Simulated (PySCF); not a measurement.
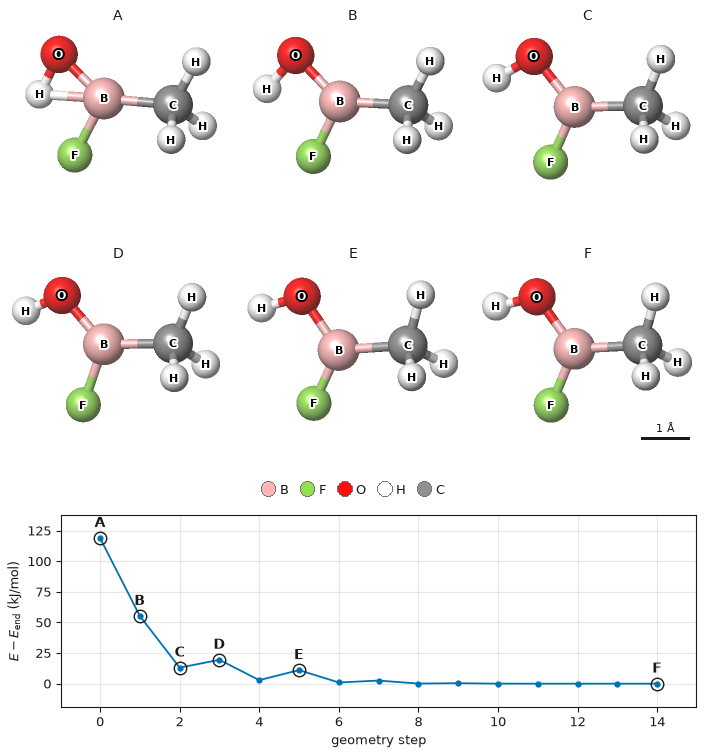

Frames of a relaxation of CH4BFO (started from a transition state, displaced along its imaginary mode), marked on the history of the run. The picture is a ball-and-stick view, seen at a tilt.

The calculation used PySCF, RKS PBE0-D4/def2-TZVP, density fitting. 

Q: What happens along the run?

A: The energy falls by 119.0 kJ/mol in 14 geometry steps. The atom that moves furthest after the best rigid fit is an H atom (0.61 Å). Largest moves by element: H 0.61 Å, F 0.29 Å, B 0.26 Å, O 0.20 Å, C 0.05 Å. Some distances before and after: B–H 1.469 → 1.941 Å, B–F 1.421 → 1.343 Å, H–O 0.992 → 0.962 Å, B–O 1.340 → 1.353 Å. Among the angles between lasting bonds that change: B–O–H 76.5° → 112.8°, O–B–C 140.5° → 122.1°, F–B–O 102.5° → 118.0°. From step 0 to 1: an H atom moves most (0.20 Å), energy −63.7 kJ/mol. From step 1 to 2: an H atom moves most (0.25 Å), energy −42.2 kJ/mol. From step 2 to 3: the F atom moves most (0.12 Å), energy +6.39 kJ/mol. From step 3 to 5: an H atom moves most (0.15 Å), energy −8.43 kJ/mol. From step 5 to 14: the F atom moves most (0.06 Å), energy −11.1 kJ/mol.

Run time: the PBE0-D4/def2-TZVP run behind this (8 atoms in its input) took 96 s of wall time on 4 threads of Arm Neoverse V2. The host was shared with other jobs.
